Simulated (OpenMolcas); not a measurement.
# Excited-state calculation of SF4 (part 1 of 3)

SF4, computed with CASSCF/ANO-S-VDZ (OpenMolcas 26.06).

The geometry comes from this level: PBE0-D4/def2-TZVP.

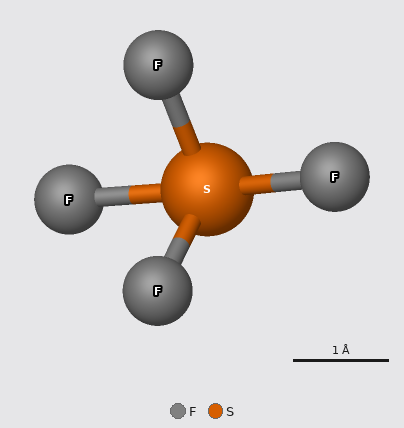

Fig. 1: The structure as given in the input (ball-and-stick view, seen at a tilt). Bond lengths as drawn: F–S 1.55 to 1.65 Å.

The input:
```
* F4S CASSCF
&GATEWAY
Coord = mol.xyz
Basis = ANO-S-VDZ
Group = NoSym
&SEWARD
&RASSCF
FileOrb = $CurrDir/step2.RasOrb
Spin = 1
Nactel = 8 0 0
Inactive = 22
Ras2 = 7
CIRoot = 5 5 1
OrbListing = Nothing
OrbAppear = Compact
&RASSI
NrOfJobIphs = 1 all
```

File mol.xyz:
```
5

F     -0.561200    -0.228000     1.172800
S      0.064000    -0.357400    -0.243000
F      1.536700    -0.462000     0.491400
F     -1.440100    -0.077300    -0.858200
F      0.400600     1.124600    -0.563100
```

Run on 1 thread of Intel Xeon @ 2.50GHz (Skylake/Cascade Lake), 96 GiB of memory available, shared host.

Run as:
```bash
export MOLCAS_MEM=1860
pymolcas step4.input > step4.log
```

Log:
```
--- Start Module: gateway ---

                                              &GATEWAY

                       available to each process: 1.9 GB of memory, 1 thread

++    Symmetry information:
      ---------------------

                    Character Table for C1

                             E
                    a        1  x, y, xy, Rz, z, xz, Ry, yz, Rx, I
--

++    Basis set information:
      ----------------------

      Basis set label: F.ANO-S...3S2P.

      Electronic valence basis set:
      ------------------
      Associated Effective Charge   9.000000 au
      Associated Actual Charge      9.000000 au
      Nuclear Model: Point charge

      Shell  nPrim  nBasis  Cartesian Spherical Contaminant
         s      10       3        X
         p       6       2        X

      Basis set label: S.ANO-S...4S3P.

      Electronic valence basis set:
      ------------------
      Associated Effective Charge  16.000000 au
      Associated Actual Charge     16.000000 au
      Nuclear Model: Point charge

      Shell  nPrim  nBasis  Cartesian Spherical Contaminant
         s      13       4        X
         p      10       3        X

      Basis set label: F.ANO-S...3S2P.

      Electronic valence basis set:
      ------------------
      Associated Effective Charge   9.000000 au
      Associated Actual Charge      9.000000 au
      Nuclear Model: Point charge

      Shell  nPrim  nBasis  Cartesian Spherical Contaminant
         s      10       3        X
         p       6       2        X
--

++    Molecular structure info:
      -------------------------

                    ************************************************
                    **** Cartesian Coordinates / bohr, angstrom ****
                    ************************************************

     Center  Label                x              y              z                     x              y              z
        1      F1              -1.060514      -0.430858       2.216271             -0.561200      -0.228000       1.172800
        2      S2               0.120942      -0.675388      -0.459203              0.064000      -0.357400      -0.243000
        3      F3               2.903942      -0.873053       0.928611              1.536700      -0.462000       0.491400
        4      F4              -2.721395      -0.146076      -1.621763             -1.440100      -0.077300      -0.858200
        5      F5               0.757024       2.125186      -1.064105              0.400600       1.124600      -0.563100

                    ***************************************
                    *    InterNuclear Distances / bohr    *
                    ***************************************

               1 F1            2 S2            3 F3            4 F4            5 F5
    1 F1       0.000000
    2 S2       2.934927        0.000000
    3 F3       4.191720        3.116118        0.000000
    4 F4       4.191674        3.116183        6.219109        0.000000
    5 F5       4.538466        2.934914        4.191612        4.191540        0.000000

                    *******************************************
                    *    InterNuclear Distances / angstrom    *
                    *******************************************

               1 F1            2 S2            3 F3            4 F4            5 F5
    1 F1       0.000000
    2 S2       1.553097        0.000000
    3 F3       2.218163        1.648978        0.000000
    4 F4       2.218138        1.649013        3.291011        0.000000
    5 F5       2.401653        1.553090        2.218106        2.218068        0.000000

                    **************************************
                    *    Valence Bond Angles / degree    *
                    **************************************
                          Atom centers                 Phi
                      1 F1       2 S2       5 F5       101.28
--

            Nuclear Potential Energy            298.71903887 au

--- Stop Module: gateway /rc=_RC_ALL_IS_WELL_ ---

--- Start Module: seward ---

                                              &SEWARD

                       available to each process: 1.9 GB of memory, 1 thread

               SEWARD will generate:
                  Multipole Moment integrals up to order  2
                  Kinetic Energy integrals
                  Nuclear Attraction integrals (point charge)
                  One-Electron Hamiltonian integrals
                  Velocity integrals
                  Orbital angular momentum around (  0.0145  -0.0812  -0.0552 )
                  Velocity quadrupole around (  0.0145  -0.0812  -0.0552 )
                  Two-Electron Repulsion integrals

                   Integrals are discarded if absolute value <: 1.00E-14
                   Integral cutoff threshold is set to       <: 1.00E-16

            Nuclear Potential Energy            298.71903887 au

      Basis set specifications :
      Symmetry species         a
      Basis functions           49

--- Stop Module: seward /rc=_RC_ALL_IS_WELL_ ---
--- Module seward spent 1 second ---

--- Start Module: rasscf ---

                                              &RASSCF

                       available to each process: 1.9 GB of memory, 1 thread

      Header of the ONEINT file:
      --------------------------

      OrdInt status: non-squared

      Cartesian coordinates in angstrom:
      -----------------------------------------------------
      No.  Label        X            Y            Z
      -----------------------------------------------------
       1   F1        -0.56120000  -0.22800000   1.17280000
       2   S2         0.06400000  -0.35740000  -0.24300000
       3   F3         1.53670000  -0.46200000   0.49140000
       4   F4        -1.44010000  -0.07730000  -0.85820000
       5   F5         0.40060000   1.12460000  -0.56310000
      -----------------------------------------------------
      Nuclear repulsion energy =  298.71903887

++    Wave function specifications:
      -----------------------------

      Number of closed shell electrons          44
      Number of electrons in active shells       8
      Max number of holes in RAS1 space          0
      Max nr of electrons in RAS3 space          0
      Number of inactive orbitals               22
      Number of active orbitals                  7
      Number of secondary orbitals              20
      Spin quantum number                      0.0
      State symmetry                             1
--

++    Orbital specifications:
      -----------------------

      Symmetry species                           1
                                                 a
      Frozen orbitals                            0
      Inactive orbitals                         22
      Active orbitals                            7
      RAS1 orbitals                              0
      RAS2 orbitals                              7
      RAS3 orbitals                              0
      Secondary orbitals                        20
      Deleted orbitals                           0
      Number of basis functions                 49
--

++    CI expansion specifications:
      ----------------------------

      Number of CSFs                           490
      Number of spin combinations              630
      Number of determinants                  1225
      Number of root(s) required                 5
      Root chosen for geometry opt.              5
      CI roots used                              1     2     3     4     5
      weights                                0.200 0.200 0.200 0.200 0.200
      highest root included in the CI            5
      max. size of the explicit Hamiltonian    200
--

++    Optimization specifications:
      ----------------------------

      RASSCF algorithm: Conventional
      Maximum number of macro iterations       200
      Maximum number of SX iterations          100
      Threshold for RASSCF energy            1.000E-08
      Threshold for max MO rotation          1.000E-01
      Threshold for max BLB element          1.000E-04
      Level shift parameter                  5.000E-01
      Make Quasi-Newton update
--

      The MO-coefficients are taken from the file:
      step2.RasOrb
      Title: RASSCF average (pseudo-natural) orbitals

      Total molecular charge    0.00

      ************************************************************************************************************************
      *                                            Wave function control section                                             *
      ************************************************************************************************************************

                                         RASSCF iterations: Energy and convergence statistics
                                         ----------------------------------------------------

          iter iter root      energy       change     param      element    value   shift minimum  type update hh:mm:ss
 Nr of preliminary CI iterations:   4
        1   1    5    0  -794.74968874    0.00E+00   1.49E-04   18  29 1  4.45E-05   0.26   0.00    SX    NO    0:00:00
        2   1    4    0  -794.74968878   -3.30E-08*  5.61E-05   11  47 1 -2.03E-05   0.26   0.00    SX    NO    0:00:00
        3   1    4    0  -794.74968878   -5.93E-09  -5.14E-05   18  29 1  1.25E-05   0.26   0.00    SX    NO    0:00:00
        4   7    4    0  -794.74969186   -3.08E-06* -1.29E-04   12  29 1  3.92E-05   0.26   0.00    SX    NO    0:00:00
        5   1    4    0  -794.74969188   -2.31E-08*  8.29E-05   18  35 1 -1.66E-05   0.26   1.41    QN   YES    0:00:00
        6   3    4    0  -794.74969189   -9.18E-09   1.39E-04   21  43 1  1.59E-05   0.26   1.13    QN   YES    0:00:00
      Convergence after  6 iterations
        7   3    4    0  -794.74969190   -4.71E-09   1.39E-04   24  39 1  1.62E-05   0.26   1.13    QN   YES    0:00:00

      ************************************************************************************************************************
                                                      Wave function printout:
                       occupation of active orbitals, and spin coupling of open shells (u,d: Spin up or down)
      ************************************************************************************************************************

      Note: transformation to natural orbitals
      has been made, which may change the order of the CSFs.

      printout of CI-coefficients larger than  0.05 for root  1
      energy=    -794.965813
      conf/sym  1111111     Coeff  Weight
             1  2222000  -0.95235 0.90698
             4  222u0d0   0.13913 0.01936
            10  2220002   0.11999 0.01440
            13  22u20d0  -0.13863 0.01922
            28  22ud002  -0.06106 0.00373
            39  2u2200d   0.11548 0.01333
            43  2u2d0ud   0.06698 0.00449
            65  u22u0dd   0.05939 0.00353
            99  2ud20ud  -0.05316 0.00283
           145  2022002   0.05437 0.00296

      printout of CI-coefficients larger than  0.05 for root  2
      energy=    -794.755904
      conf/sym  1111111     Coeff  Weight
             2  222ud00   0.96080 0.92314
            11  22u2d00  -0.07795 0.00608
            40  2u2du0d   0.16399 0.02689
            41  2u2ud0d  -0.10228 0.01046
            61  u22ud0d  -0.05880 0.00346
           146  202ud02  -0.09145 0.00836
           221  uu22dd0  -0.06339 0.00402

      printout of CI-coefficients larger than  0.05 for root  3
      energy=    -794.688147
      conf/sym  1111111     Coeff  Weight
             1  2222000   0.10350 0.01071
             4  222u0d0   0.93957 0.88278
            10  2220002  -0.07140 0.00510
            13  22u20d0   0.12983 0.01685
            17  22ud020  -0.05024 0.00252
            43  2u2d0ud   0.12947 0.01676
            45  2u2u0dd  -0.10668 0.01138
            59  u22200d   0.09274 0.00860
            63  u22d0ud   0.07648 0.00585
            65  u22u0dd  -0.12276 0.01507
           148  202u0d2  -0.08702 0.00757

      printout of CI-coefficients larger than  0.05 for root  4
      energy=    -794.676001
      conf/sym  1111111     Coeff  Weight
             8  2220u0d  -0.09251 0.00856
            20  22udu0d  -0.11195 0.01253
            21  22uud0d   0.25303 0.06402
            51  u222d00  -0.93271 0.86995
            55  u22udd0   0.05339 0.00285
            77  2202u0d   0.06979 0.00487
           106  2udud02   0.05083 0.00258
           112  u2d2ud0   0.07522 0.00566
           203  2uudd02  -0.05853 0.00343
           206  u2u2dd0   0.05694 0.00324
           368  u022d02  -0.06208 0.00385

      printout of CI-coefficients larger than  0.05 for root  5
      energy=    -794.662594
      conf/sym  1111111     Coeff  Weight
             2  222ud00  -0.06405 0.00410
            11  22u2d00  -0.93382 0.87203
            41  2u2ud0d  -0.05006 0.00251
            60  u22du0d  -0.14476 0.02095
            61  u22ud0d   0.23575 0.05558
            72  2202ud0   0.05588 0.00312
            97  2ud2u0d  -0.05543 0.00307
           117  u2d2u0d   0.05766 0.00333
           172  0222ud0   0.05235 0.00274
           209  u2u2d0d  -0.09204 0.00847
           233  uu2dd02   0.06350 0.00403
           288  20u2d02   0.07073 0.00500
```

The OpenMolcas run behind this (5 atoms in its input) took 6.3 s of wall time on one thread of Intel Xeon Platinum 8259CL (Skylake/Cascade Lake). The machine was shared, so the time is rough.
